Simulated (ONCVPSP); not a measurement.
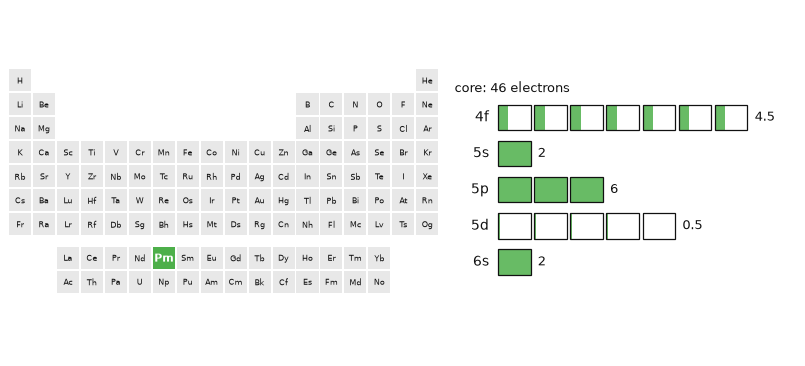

Left, the place of promethium in the periodic table; right, the valence shells of the reference configuration: a box for each of the 2l + 1 orbitals, shaded by the share of the shell that is filled, with the electron count at the right.

# Pseudopotential generation: Pm (part 1 of 2)

- system: promethium (Pm, Z = 61), core [Kr] 4d10, reference valence 4f4.5 5s2 5p6 5d0.5 6s2, valence charge 15.
- method: ONCV potential, PBE, non-relativistic, made with ONCVPSP 4.0.1

### Input
```
# ATOM AND REFERENCE CONFIGURATION
# atsym  z   nc   nv     iexc    psfile
  Pm 61.00    9    5        4      upf
#
#   n    l    f
    1    0    2.00
    2    0    2.00
    2    1    6.00
    3    0    2.00
    3    1    6.00
    3    2   10.00
    4    0    2.00
    4    1    6.00
    4    2   10.00
    4    3    4.50
    5    0    2.00
    5    1    6.00
    5    2    0.50
    6    0    2.00
#
# PSEUDOPOTENTIAL AND OPTIMIZATION
# lmax
    3
#
#   l,   rc,      ep,       ncon, nbas, qcut
    0    2.20    0.00    4    7    6.30
    1    2.85    0.00    4    8    4.80
    2    3.35    0.00    5    9    4.60
    3    1.45    0.00    4    8    9.90
#
# LOCAL POTENTIAL
# lloc, lpopt,  rc(5),   dvloc0
    4    5    1.05   -1.00
#
# VANDERBILT-KLEINMAN-BYLANDER PROJECTORs
# l, nproj, debl
    0    2    0.50
    1    3    3.90
    2    3    3.80
    3    3    1.80
#
# MODEL CORE CHARGE
# icmod, fcfact, rcfact
    3    3.25    1.80
#
# LOG DERIVATIVE ANALYSIS
# epsh1, epsh2, depsh
   -3.00    5.00    0.02
#
# OUTPUT GRID
# rlmax, drl
    6.00    0.01
#
# TEST CONFIGURATIONS
# ncnf
    4
# nvcnf
#   n    l    f
    5
    4    3    5.00
    5    0    2.00
    5    1    6.00
    5    2    0.00
    6    0    2.00
#
    5
    4    3    5.00
    5    0    2.00
    5    1    6.00
    5    2    0.00
    6    0    1.00
#
    5
    4    3    5.00
    5    0    2.00
    5    1    6.00
    5    2    0.00
    6    0    0.00
#
    5
    4    3    5.00
    5    0    2.00
    5    1    5.00
    5    2    0.00
    6    0    2.00
#
```

The log's header says scalar-relativistic, as this program prints it for non-relativistic runs too.

Hardware: 1 CPU thread, shared host.

Launched with:
```bash
oncvpspnr.x < Pm.dat > Pm.out
```

### Output (extracts)
```
ONCVPSP  (Optimized Norm-Conservinng Vanderbilt PSeudopotential)
scalar-relativistic version 4.0.1

#   n    l    f        energy (Ha)
    1    0    2.00    -1.5645373E+03
    2    0    2.00    -2.4628554E+02
    2    1    6.00    -2.3366146E+02
    3    0    2.00    -5.3630818E+01
    3    1    6.00    -4.8091755E+01
    3    2   10.00    -3.7774947E+01
    4    0    2.00    -1.0593140E+01
    4    1    6.00    -8.4756079E+00
    4    2   10.00    -4.7319065E+00
    4    3    4.50    -3.0158387E-01
    5    0    2.00    -1.4301709E+00
    5    1    6.00    -8.6545506E-01
    5    2    0.50    -1.0937330E-01
    6    0    2.00    -1.2928711E-01

Reference configufation results
  iterations    31
  all-electron total energy (Ha)   -9.65760242D+03

Begin loop to  construct optimized pseudo wave functions
and semi-local pseudopoentials for all angular momenta

Calculating optimized projector #   1

 for l=   0

    Fraction of norm inside rc  0.907047
    Optimizing pswf for qcut=   6.31 a_B^-1,  ecut=  19.89 Ha
    Residual kinetic energy error=  1.90D-07 Ha

    Energy error per electron        Cutoff
         Ha          eV             Ha
         0.01000     0.27211        9.35
         0.00100     0.02721       12.39
         0.00010     0.00272       14.74
         0.00001     0.00027       16.55

Calculating optimized projector #   2

 for l=   0

    Fraction of norm inside rc  0.044858
    Optimizing pswf for qcut=   6.31 a_B^-1,  ecut=  19.89 Ha
    Residual kinetic energy error=  6.51D-08 Ha

    Energy error per electron        Cutoff
         Ha          eV             Ha
         0.01000     0.27211        6.87
         0.00100     0.02721       10.76
         0.00010     0.00272       13.80
         0.00001     0.00027       16.10

   Wellstate for l =  1  n =  9
     eigenvalue =   3.0345
     asymptotic potential =   3.5345
     half-point radius =  5.3590

   Wellstate for l =  1  n = 11
     eigenvalue =   6.9345
     asymptotic potential =   7.4345
     half-point radius =  5.0062

Calculating optimized projector #   1

 for l=   1

    Fraction of norm inside rc  0.953935
    Optimizing pswf for qcut=   4.80 a_B^-1,  ecut=  11.53 Ha
    Residual kinetic energy error=  6.96D-09 Ha

    Energy error per electron        Cutoff
         Ha          eV             Ha
         0.01000     0.27211        4.59
         0.00100     0.02721        6.15
         0.00010     0.00272        7.47
         0.00001     0.00027        8.59

Calculating optimized projector #   2

 for l=   1

    Fraction of norm inside rc  0.126596
    Optimizing pswf for qcut=   4.80 a_B^-1,  ecut=  11.53 Ha
    Residual kinetic energy error=  2.59D-05 Ha

    Energy error per electron        Cutoff
         Ha          eV             Ha
         0.01000     0.27211        5.38
         0.00100     0.02721        6.21
         0.00010     0.00272        7.43
         0.00001     0.00027       23.80

Calculating optimized projector #   3

 for l=   1

    Fraction of norm inside rc  0.108228
    Optimizing pswf for qcut=   4.80 a_B^-1,  ecut=  11.53 Ha
    Residual kinetic energy error=  1.03D-02 Ha

    Energy error per electron        Cutoff
         Ha          eV             Ha
         0.01000     0.27211       11.16
         0.00100     0.02721       20.32
         0.00010     0.00272       42.31
         0.00001     0.00027       49.32

   Wellstate for l =  2  n =  9
     eigenvalue =   3.6906
     asymptotic potential =   4.1906
     half-point radius =  5.3100

   Wellstate for l =  2  n = 12
     eigenvalue =   7.4906
     asymptotic potential =   7.9906
     half-point radius =  5.7172

Calculating optimized projector #   1

 for l=   2

    Fraction of norm inside rc  0.704940
    Optimizing pswf for qcut=   4.60 a_B^-1,  ecut=  10.58 Ha
    Residual kinetic energy error=  5.06D-07 Ha

    Energy error per electron        Cutoff
         Ha          eV             Ha
         0.01000     0.27211        4.85
         0.00100     0.02721        6.61
         0.00010     0.00272        8.10
         0.00001     0.00027        9.15

Calculating optimized projector #   2

 for l=   2

    Fraction of norm inside rc  0.208253
    Optimizing pswf for qcut=   4.60 a_B^-1,  ecut=  10.58 Ha
    Residual kinetic energy error=  6.94D-04 Ha

    Energy error per electron        Cutoff
         Ha          eV             Ha
         0.01000     0.27211        7.62
         0.00100     0.02721       10.23
         0.00010     0.00272       19.15
         0.00001     0.00027       32.11

Calculating optimized projector #   3

 for l=   2

    Fraction of norm inside rc  0.124546
    Optimizing pswf for qcut=   4.60 a_B^-1,  ecut=  10.58 Ha
    Residual kinetic energy error=  1.38D-02 Ha

    Energy error per electron        Cutoff
         Ha          eV             Ha
         0.01000     0.27211       11.00
         0.00100     0.02721       12.44
         0.00010     0.00272       30.44
         0.00001     0.00027       40.57

   Wellstate for l =  3  n =  6
     eigenvalue =   1.4984
     asymptotic potential =   1.9984
     half-point radius =  4.4425

   Wellstate for l =  3  n =  6
     eigenvalue =   3.2984
     asymptotic potential =   3.7984
     half-point radius =  2.8437

Calculating optimized projector #   1

 for l=   3

    Fraction of norm inside rc  0.858443
    Optimizing pswf for qcut=   9.90 a_B^-1,  ecut=  49.05 Ha
    Residual kinetic energy error=  1.82D-03 Ha

    Energy error per electron        Cutoff
         Ha          eV             Ha
         0.01000     0.27211       43.95
         0.00100     0.02721       61.88
         0.00010     0.00272      129.29
         0.00001     0.00027      179.42

Calculating optimized projector #   2

 for l=   3

    Fraction of norm inside rc  0.058274
    Optimizing pswf for qcut=   9.90 a_B^-1,  ecut=  49.05 Ha
    Residual kinetic energy error=  1.64D-03 Ha

    Energy error per electron        Cutoff
         Ha          eV             Ha
         0.01000     0.27211       42.52
         0.00100     0.02721       52.21
         0.00010     0.00272      136.51
         0.00001     0.00027      163.68

Calculating optimized projector #   3

 for l=   3

    Fraction of norm inside rc  0.142060
    Optimizing pswf for qcut=   9.90 a_B^-1,  ecut=  49.05 Ha
    Residual kinetic energy error=  1.08D-02 Ha

    Energy error per electron        Cutoff
         Ha          eV             Ha
         0.01000     0.27211       49.26
         0.00100     0.02721       73.02
         0.00010     0.00272      152.60
         0.00001     0.00027      211.24

Construct Vanderbilt / Kleinmman-Bylander projectors

B matrix Hermiticity error, ll=   0
   1   2    5.0532E-09

  Orthonormal projector coefficients  1.2318E+01  1.1269E+00

B matrix Hermiticity error, ll=   1
   1   2    1.3822E-08
   1   3   -3.7655E-08
   2   3   -2.2232E-07

  Orthonormal projector coefficients  1.3549E+01  2.5508E+00  3.6193E-01

B matrix Hermiticity error, ll=   2
   1   2    1.4532E-07
   1   3    4.6073E-07
   2   3    3.6943E-07

  Orthonormal projector coefficients  9.0909E+00  1.0648E+00 -7.6573E-01

B matrix Hermiticity error, ll=   3
   1   2    7.9361E-08
   1   3    4.8054E-08
   2   3    3.7652E-08

  Orthonormal projector coefficients -6.1156E+01 -9.5084E+00 -4.7445E+00

Model core correction analysis
  based on d2Exc/dn_idn_j

d2excae - all-electron derivatives

   -1.977851D-02   -1.138956D-02   -9.085490D-03   -3.436247D-03
   -1.011054D-03
   -1.138929D-02   -2.532060D-02   -2.304326D-02   -1.034315D-02
   -1.554695D-03
   -9.085265D-03   -2.304323D-02   -2.280658D-02   -1.316045D-02
   -2.313013D-03
   -3.436107D-03   -1.034290D-02   -1.316032D-02   -1.798100D-02
   -1.306891D-02
   -1.010926D-03   -1.554235D-03   -2.312229D-03   -1.306458D-02
   -2.488269D-02

d2excps - pseudofunction derivatives with no core correction

   -5.291956D-02   -1.906151D-02   -1.623792D-02   -4.011611D-03
   -1.742521D-03
   -1.906213D-02   -2.714472D-02   -2.393332D-02   -1.093456D-02
   -1.683676D-03
   -1.623870D-02   -2.393355D-02   -2.261526D-02   -1.323178D-02
   -2.465432D-03
   -4.011544D-03   -1.093434D-02   -1.323158D-02   -1.839033D-02
   -1.313048D-02
   -1.742509D-03   -1.683242D-03   -2.464656D-03   -1.312620D-02
   -2.490494D-02

rms 2nd derivative error    7.282954E-03

rmatch, rhocmatch    0.9951    9.3090

Teter function model core charge with specified parameters

d2excps - pseudofunction derivatives with core correction

   -3.011213D-02   -1.194107D-02   -1.029563D-02   -3.087008D-03
   -1.147210D-03
   -1.194114D-02   -1.777563D-02   -1.642423D-02   -8.660158D-03
   -1.218389D-03
   -1.029568D-02   -1.642421D-02   -1.636434D-02   -1.101667D-02
   -2.076638D-03
   -3.086952D-03   -8.659995D-03   -1.101660D-02   -1.695111D-02
   -1.290128D-02
   -1.147091D-03   -1.217917D-03   -2.075814D-03   -1.289690D-02
   -2.478850D-02

rms 2nd derivative error    3.538217E-03

Pseudoatom total energy  -67.888212

Diagnostic tests using Vanderbilt-Kleinman-Bylander pseudopotentials
  1 or more projectors used as specified by nproj input data

   l    rcore       rmatch      e in        delta e   norm test  slope test

   0   2.2050573   2.2720076  -1.4301709   0.0000001   1.0000001   1.0000001
   0   2.2050573   2.2720076  -0.1292871   0.0000000   1.0000000   1.0000000

   1   2.8518918   2.9384814  -0.8654551   0.0000000   1.0000001   1.0000001
   1   2.8518918   2.9384814   3.0345449   0.0000001   0.9999998   0.9999998
   1   2.8518918   2.9384814   6.9345449  -0.0000008   0.9999988   0.9999988

   2   3.3518033   3.4535713  -0.1093733   0.0000000   1.0000000   1.0000000
   2   3.3518033   3.4535713   3.6906267   0.0000002   0.9999997   0.9999997
   2   3.3518033   3.4535713   7.4906267  -0.0000009   0.9999983   0.9999983

   3   1.4506453   1.4946900  -0.3015839  -0.0000029   0.9999977   0.9999950
   3   1.4506453   1.4946900   1.4984161  -0.0000002   1.0000002   1.0000002
   3   1.4506453   1.4946900   3.2984161  -0.0000005   0.9999999   0.9999999

 Testing for bound ghosts
   n   l    E NL Schr. Eq   E Basis Diag.   E Cutoff

       0                       -9.950474     39.05  WARNING - GHOST(-)
   1   0       -1.430171       -1.430142     39.05
   2   0       -0.129287       -0.086394     39.05

   2   1       -0.865455       -0.865448     48.85

   3   2       -0.109373       -0.109017     49.34

   4   3       -0.301587       -0.300586    234.74

 Testing for highly-localized positive-energy ghosts
       l    <radius>/rc     E Basis Diag.   E Cutoff

       1        0.302373        5.506318     48.85  WARNING - GHOST(+)

       2        0.373994        8.827288     49.34  WARNING - GHOST(+)

       3        0.848035       61.028462    234.74  WARNING - GHOST(+)

       3        0.757731      110.551218    234.74  WARNING - GHOST(+)

Test configuration 0

   n   l     f        eae           eps        diff
   1   0  2.0000-1564.53730406
   2   0  2.0000 -246.28554158
   2   1  6.0000 -233.66146331
   3   0  2.0000  -53.63081800
   3   1  6.0000  -48.09175527
   3   2 10.0000  -37.77494697
   4   0  2.0000  -10.59313970
   4   1  6.0000   -8.47560788
   4   2 10.0000   -4.73190653
   4   3  4.5000   -0.30158387   -0.30158675   -2.89D-06
   5   0  2.0000   -1.43017093   -1.43017084    9.31D-08
   5   1  6.0000   -0.86545506   -0.86545503    2.56D-08
   5   2  0.5000   -0.10937330   -0.10937330    0.00D+00
   6   0  2.0000   -0.12928711   -0.12928711    0.00D+00

    Total energies and differences
      AE_ref= -9.65760242D+03  AE_tst= -9.65760242D+03  dif=  0.00D+00
      PS_ref= -6.78882123D+01  PS_tst= -6.78882123D+01  dif=  2.70D-13
      PSP excitation error= -2.70D-13

Test configuration 1

   n   l     f        eae           eps        diff
   1   0  2.0000-1564.41361964
   2   0  2.0000 -246.15056110
   2   1  6.0000 -233.52885885
   3   0  2.0000  -53.47929130
   3   1  6.0000  -47.94089706
   3   2 10.0000  -37.62597498
   4   0  2.0000  -10.45524792
   4   1  6.0000   -8.33958172
   4   2 10.0000   -4.60050038
   4   3  5.0000   -0.19218114   -0.19961328   -7.43D-03
   5   0  2.0000   -1.36936485   -1.36850550    8.59D-04
   5   1  6.0000   -0.81463412   -0.81186410    2.77D-03
   6   0  2.0000   -0.12288340   -0.12284752    3.59D-05

    Total energies and differences
      AE_ref= -9.65760242D+03  AE_tst= -9.65767618D+03  dif= -7.38D-02
      PS_ref= -6.78882123D+01  PS_tst= -6.79636540D+01  dif= -7.54D-02
      PSP excitation error=  1.68D-03
```

(Continued in part 2.) Outcome of the run: generated, with a ghost state.

Time and hardware: the ONCVPSP run behind this needed 9.6 s of wall time on one thread (processor not recorded).
